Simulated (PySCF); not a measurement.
# C5H9NO2: NMR shifts and electronic excitations in gas and solvents, part 2 of 2

PySCF 2.14.0. Atoms count from 0. The steps go on from the part before.

## (7) TDDFT and polarisability: wB97X-D/def2-SVPD

What the job is given:

```
{"job": {"kind": "uv", "xc": "wB97X-D", "basis": "def2-SVPD", "dynamic": true, "nstates": 6, "ntriplets": 0}, "charge": 0, "multiplicity": 1}
O      1.679022     0.979383    -1.359591
N      1.988532     0.312548    -0.397394
O      3.106401    -0.066278    -0.139927
C      0.889372    -0.133007     0.531978
C      0.080135    -1.234439    -0.171436
C     -1.082558    -0.494285    -0.823803
C     -1.454557     0.541977     0.233672
C     -0.106565     1.004741     0.810911
H      1.429510    -0.496315     1.412788
H     -0.294877    -1.918312     0.607322
H      0.694290    -1.834435    -0.859016
H     -0.736009     0.005786    -1.741137
H     -1.914276    -1.161753    -1.093796
H     -2.046953     1.377095    -0.167155
H     -2.060637     0.066137     1.022491
H     -0.158707     1.223437     1.886746
H      0.240532     1.916465     0.305589
```

Method: TDDFT wB97X-D/def2-SVPD, vertical, gas phase, core orbitals frozen in the response.

Standard output:

```text
coarse grid: 14248 points
cycle   1  E = -400.3325694492  dE =  1.687e+00  |g| = 1.175e+00  |ddm| = 6.139e+00
cycle   2  E = -400.1019901037  dE =  2.306e-01  |g| = 1.729e+00  |ddm| = 3.505e+00
cycle   3  E = -400.5945039595  dE = -4.925e-01  |g| = 5.687e-02  |ddm| = 2.170e+00
cycle   4  E = -400.5951757196  dE = -6.718e-04  |g| = 3.231e-02  |ddm| = 1.813e-01
cycle   5  E = -400.5953999182  dE = -2.242e-04  |g| = 1.210e-02  |ddm| = 7.098e-02
cycle   6  E = -400.5954254558  dE = -2.554e-05  |g| = 7.019e-03  |ddm| = 2.289e-02
cycle   7  E = -400.5954352879  dE = -9.832e-06  |g| = 1.845e-03  |ddm| = 9.473e-03
final grid: 137800 points
cycle   8  E = -400.6638010247  dE = -1.340e-04  |g| = 5.589e-03  |ddm| = 2.300e-01
cycle   9  E = -400.6638000460  dE =  9.788e-07  |g| = 6.897e-03  |ddm| = 2.632e-02
cycle  10  E = -400.6638088510  dE = -8.805e-06  |g| = 1.447e-03  |ddm| = 9.297e-03
cycle  11  E = -400.6638091681  dE = -3.171e-07  |g| = 7.279e-04  |ddm| = 2.714e-03
cycle  12  E = -400.6638092757  dE = -1.076e-07  |g| = 2.358e-04  |ddm| = 1.260e-03
cycle  13  E = -400.6638092863  dE = -1.056e-08  |g| = 4.573e-05  |ddm| = 3.475e-04
cycle  14  E = -400.6638092874  dE = -1.128e-09  |g| = 1.812e-05  |ddm| = 1.306e-04
cycle  15  E = -400.6638092877  dE = -3.016e-10  |g| = 6.849e-06  |ddm| = 6.903e-05
converged SCF energy = -400.6638092877

Static polarisability (au): isotropic 72.329, principal 65.863 68.378 82.746

Singlet excitations
state   eV       nm        f      main configurations
  1   4.3486    285.1   0.00006   H->L 0.95
  2   4.6665    265.7   0.00014   H-1->L 0.94
  3   7.0896    174.9   0.15810   H-2->L 0.92
  4   7.5858    163.4   0.00697   H-3->L 0.75, H-6->L 0.16
  5   7.7407    160.2   0.01865   H-6->L 0.71, H-3->L 0.17
  6   7.8334    158.3   0.06101   H-7->L 0.80, H-4->L 0.13
```

It took 48 s on 1 thread of AMD EPYC 7B13, shared host; peak memory 1.1 GiB.

Frontier orbitals and where they lie:

```csv
orbital,eV,atoms
HOMO−3,-11.54,"C6 21 %, C5 16 %, H14 12 %"
HOMO−2,-11.09,"O2 42 %, O0 41 %, N1 12 %"
HOMO−1,-10.70,"O0 35 %, O2 25 %, N1 14 %"
HOMO,-10.51,"O2 47 %, O0 33 %"
LUMO,0.04,"N1 38 %, O2 28 %, O0 27 %"
LUMO+1,2.13,"C4 11 %, C6 10 %, H9 10 %"
LUMO+2,2.76,"H13 10 %, H11 10 %, H8 10 %"
```

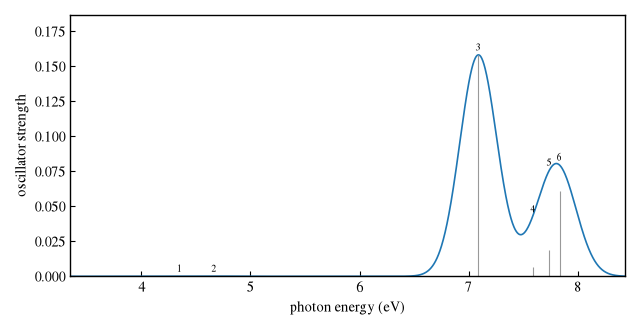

Absorption spectrum from the 6 singlet states computed; above the last one it falls off for lack of states. Lines are broadened to a width of 0.40 eV (Gaussian).

Further results of this job:

```csv
property,computed
dipole moment (D),4.00
polarisability (Å³),10.72
HOMO–LUMO gap (eV),10.56
−ε(HOMO) (eV),10.51
C6 with itself (au),2440
```

## (8) Ultraviolet spectrum: wB97X-D/def2-SVPD in chloroform

Same as in step 7 but for these lines:

```diff
@@ -1,2 +1,2 @@
-{"job": {"kind": "uv", "xc": "wB97X-D", "basis": "def2-SVPD", "dynamic": true, "nstates": 6, "ntriplets": 0}, "charge": 0, "multiplicity": 1}
+{"job": {"kind": "uv", "xc": "wB97X-D", "basis": "def2-SVPD", "solvent": "chloroform", "nstates": 6, "ntriplets": 0}, "charge": 0, "multiplicity": 1}
 O      1.679022     0.979383    -1.359591
```

Method: TDDFT wB97X-D/def2-SVPD, vertical, IEF-PCM chloroform (non-equilibrium linear response), core orbitals frozen in the response.

Standard output:

```text
coarse grid: 14248 points
cycle   1  E = -400.3483689133  dE =  1.672e+00  |g| = 1.157e+00  |ddm| = 6.136e+00
cycle   2  E = -400.1449592556  dE =  2.034e-01  |g| = 1.665e+00  |ddm| = 3.267e+00
cycle   3  E = -400.6015272833  dE = -4.566e-01  |g| = 5.152e-02  |ddm| = 1.995e+00
cycle   4  E = -400.6021339711  dE = -6.067e-04  |g| = 2.660e-02  |ddm| = 1.691e-01
cycle   5  E = -400.6022976941  dE = -1.637e-04  |g| = 8.023e-03  |ddm| = 6.458e-02
cycle   6  E = -400.6023171335  dE = -1.944e-05  |g| = 1.854e-03  |ddm| = 1.974e-02
cycle   7  E = -400.6023185720  dE = -1.438e-06  |g| = 7.132e-04  |ddm| = 6.909e-03
final grid: 137800 points
cycle   8  E = -400.6706681377  dE = -1.351e-04  |g| = 4.200e-03  |ddm| = 2.316e-01
cycle   9  E = -400.6706707207  dE = -2.583e-06  |g| = 3.665e-03  |ddm| = 2.426e-02
cycle  10  E = -400.6706733035  dE = -2.583e-06  |g| = 8.774e-04  |ddm| = 6.668e-03
cycle  11  E = -400.6706734315  dE = -1.280e-07  |g| = 4.576e-04  |ddm| = 2.273e-03
cycle  12  E = -400.6706734746  dE = -4.302e-08  |g| = 7.221e-05  |ddm| = 8.211e-04
cycle  13  E = -400.6706734762  dE = -1.689e-09  |g| = 4.925e-05  |ddm| = 1.861e-04
cycle  14  E = -400.6706734770  dE = -7.109e-10  |g| = 1.961e-05  |ddm| = 9.239e-05
converged SCF energy = -400.6706734770

Static polarisability (au): isotropic 89.748, principal 80.989 86.563 101.692

Singlet excitations
state   eV       nm        f      main configurations
  1   4.4035    281.6   0.00011   H->L 0.81
  2   4.6782    265.0   0.00036   H-1->L 0.86
  3   6.9481    178.4   0.17674   H-2->L 0.73, H-3->L 0.17
  4   7.1529    173.3   0.04305   H-3->L 0.68, H-2->L 0.11
  5   7.3182    169.4   0.01701   H-6->L 0.74
  6   7.4122    167.3   0.08005   H-7->L 0.81, H-4->L 0.13
```

Wall time 39 s (1 thread of AMD EPYC 7B13, shared host); peak memory 1.2 GiB.

In short: HOMO -10.63 eV, LUMO -0.11 eV; lowest singlet 4.40 eV.

## (9) Excited states and response: wB97X-D/def2-SVPD in water

Same as in step 8 but for these lines:

```diff
@@ -1,2 +1,2 @@
-{"job": {"kind": "uv", "xc": "wB97X-D", "basis": "def2-SVPD", "solvent": "chloroform", "nstates": 6, "ntriplets": 0}, "charge": 0, "multiplicity": 1}
+{"job": {"kind": "uv", "xc": "wB97X-D", "basis": "def2-SVPD", "solvent": "water", "nstates": 6, "ntriplets": 0}, "charge": 0, "multiplicity": 1}
 O      1.679022     0.979383    -1.359591
```

With the program's defaults for keys left out, this is: TDDFT wB97X-D/def2-SVPD, vertical, IEF-PCM water (non-equilibrium linear response), core orbitals frozen in the response.

Standard output:

```text
coarse grid: 14248 points
cycle   1  E = -400.3543423569  dE =  1.666e+00  |g| = 1.150e+00  |ddm| = 6.135e+00
cycle   2  E = -400.1609366202  dE =  1.934e-01  |g| = 1.641e+00  |ddm| = 3.189e+00
cycle   3  E = -400.6043496171  dE = -4.434e-01  |g| = 4.996e-02  |ddm| = 1.940e+00
cycle   4  E = -400.6049323850  dE = -5.828e-04  |g| = 2.575e-02  |ddm| = 1.687e-01
cycle   5  E = -400.6050825151  dE = -1.501e-04  |g| = 8.708e-03  |ddm| = 6.330e-02
cycle   6  E = -400.6051012340  dE = -1.872e-05  |g| = 4.014e-03  |ddm| = 1.908e-02
cycle   7  E = -400.6051042626  dE = -3.029e-06  |g| = 1.823e-03  |ddm| = 6.402e-03
final grid: 137800 points
cycle   8  E = -400.6734452905  dE = -1.352e-04  |g| = 5.303e-03  |ddm| = 2.321e-01
cycle   9  E = -400.6734456516  dE = -3.610e-07  |g| = 6.097e-03  |ddm| = 2.531e-02
cycle  10  E = -400.6734524097  dE = -6.758e-06  |g| = 1.208e-03  |ddm| = 7.307e-03
cycle  11  E = -400.6734526370  dE = -2.273e-07  |g| = 6.173e-04  |ddm| = 2.842e-03
cycle  12  E = -400.6734527223  dE = -8.529e-08  |g| = 1.755e-04  |ddm| = 1.183e-03
cycle  13  E = -400.6734527284  dE = -6.077e-09  |g| = 4.351e-05  |ddm| = 2.801e-04
cycle  14  E = -400.6734527295  dE = -1.091e-09  |g| = 1.635e-05  |ddm| = 1.511e-04
cycle  15  E = -400.6734527297  dE = -2.242e-10  |g| = 6.292e-06  |ddm| = 6.806e-05
converged SCF energy = -400.6734527297

Static polarisability (au): isotropic 99.017, principal 89.007 97.090 110.956

Singlet excitations
state   eV       nm        f      main configurations
  1   4.4282    280.0   0.00012   H->L 0.68, H-2->L 0.14, H-1->L 0.11
  2   4.6904    264.3   0.00040   H-1->L 0.79
  3   6.9012    179.7   0.06452   H-2->L 0.67, H-3->L 0.09, H->L 0.09
  4   7.0542    175.8   0.14436   H-3->L 0.77, H->L 0.09
  5   7.1694    172.9   0.01243   H-6->L 0.66, H->L 0.09, H-5->L 0.08
  6   7.2652    170.7   0.07337   H-7->L 0.77, H-4->L 0.11, H-6->L 0.09
```

It took 39 s on 1 thread of AMD EPYC 7B13, shared host; peak memory 1.2 GiB.

In short: HOMO -10.65 eV, LUMO -0.17 eV; lowest singlet 4.43 eV.

## (10) Side by side: NMR shifts

Shifts (ppm) of some atoms, chosen among heavy atoms and hydrogens apart, means over like atoms, with basis size and wall time:

```csv
run,C3,C4,H8,H9,O2,O0,N1,functions,time
PBE0/pcSseg-1 in chloroform,90.8,37.1,4.72,2.02,672.8,632.4,442.8,181,24 s
PBE0/pcSseg-1 in water,92.0,37.7,4.81,2.11,667.5,629.5,446.6,181,21 s
WP04/pcSseg-1 in chloroform,96.0,39.9,4.70,2.00,681.9,649.3,442.2,181,21 s
wB97X-D/pcSseg-1 in chloroform,91.5,36.7,4.69,1.98,673.3,634.2,448.7,181,29 s
measured,87.0,32.6,–,–,–,–,–,–,–
```

Measured: solution, not stated per compound (mostly CDCl3 or CCl4); Pretsch, Buehlmann, Badertscher, Structure Determination of Organic Compounds, 4th ed. (2009).

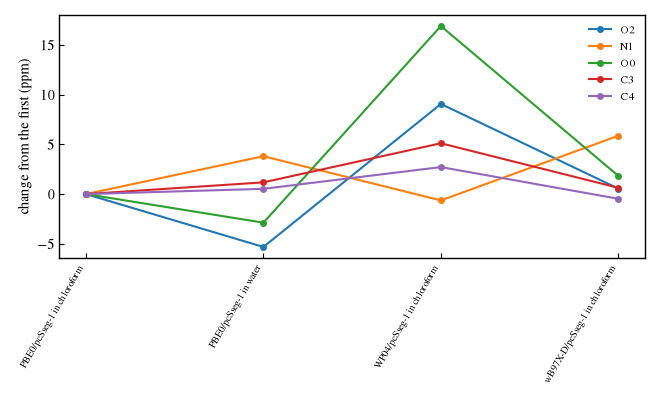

How five of the tabulated atoms move from run to run.

## (11) Run by run: electronic excitations

Excitations and ground-state properties, with basis size and wall time:

```csv
run,lowest singlet (eV),brightest (eV),f,gap (eV),α (Å³),μ (D),functions,time
wB97X-D/def2-SVPD,4.35,7.09,0.158,10.56,10.72,4.00,238,48 s
wB97X-D/def2-SVPD in chloroform,4.40,6.95,0.177,10.52,13.30,4.75,238,39 s
wB97X-D/def2-SVPD in water,4.43,7.05,0.144,10.48,14.67,5.07,238,39 s
```

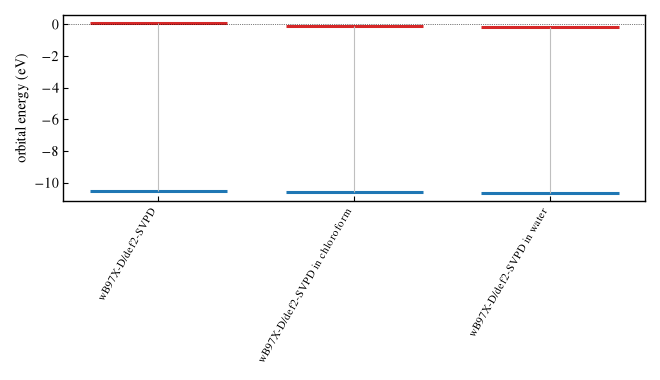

HOMO (blue) and LUMO (red) run by run.

The continuum's effect on the ground state:

```csv
solvent,ε,polarisation energy (Eh),μ (D)
chloroform,4.71,-0.0077,4.75
water,78.36,-0.0115,5.07
```

## (12) Results

The summary covers parts 1 to 2.

| quantity | value |
| --- | --- |
| point group | C1 |
| rotational constants (main isotopes) | 4.06, 1.55, 1.50 GHz |
| 13C shifts against TMS (PBE0/pcSseg-1, chloroform, means over atoms taken as alike) | 90.8, 37.1, 28.9 ppm |
| 1H shifts against TMS (PBE0/pcSseg-1, chloroform, means over atoms taken as alike) | 4.72, 2.13, 2.02, 1.94, 1.56 ppm |
| 17O shifts against H2O (PBE0/pcSseg-1, chloroform) | 672.8, 632.4 ppm |
| 15N shifts against NH3 (PBE0/pcSseg-1, chloroform) | 442.8 ppm |
| measured, and computed on the same scale | C3 δ 87.0, 90.8; C4 δ 32.6, 37.1; C5 δ 24.8, 28.9 ppm |
| lowest singlet (wB97X-D/def2-SVPD) | 4.35 eV (285 nm), f = 0.000 |
| brightest single state of those computed | state 3, 7.09 eV, f = 0.158 |
| range of the shift of O2 (PBE0/pcSseg-1 runs) | 667.5 to 672.8 ppm |
| range of the lowest singlet | 4.35 to 4.43 eV |

Relaxing lowered the energy by 0.161 eV in 6 steps; the close pair that moved most is N1–C3, from 1.453 to 1.507 Å. C3 (sp3 CH bonded to N) lies farthest downfield among carbon, at 90.8 ppm; deshielded by the electronegative neighbour. H8 (hydrogen on an sp3 CH bonded to N) lies farthest downfield among hydrogen, at 4.72 ppm; its carbon carries N, hence the downfield position. 3 measured 13C shifts can be compared: mean absolute error 4.2 ppm, mean signed error +4.2 ppm. Vibration and temperature are missing from the calculation, and it holds one conformer, so part of the miss against the measured shifts is not the functional's. The lowest singlet, at 4.35 eV, is HOMO→LUMO 0.95 and is dark; of the 6 states computed, the strongest absorption comes from state 3 at 7.09 eV. At one level, PBE0/pcSseg-1: Across the 2 runs the shift of O2 moves most, between 667.5 (PBE0/pcSseg-1 in water) and 672.8 ppm (PBE0/pcSseg-1 in chloroform). The lowest singlet runs from 4.35 eV (wB97X-D/def2-SVPD) to 4.43 eV (wB97X-D/def2-SVPD in water), while the orbital gap spans 10.48 to 10.56 eV. The lowest state need not be the same one in every run. The continuum holds electrostatics alone: no hydrogen bonds to the solvent, and the gas-phase geometry is kept.
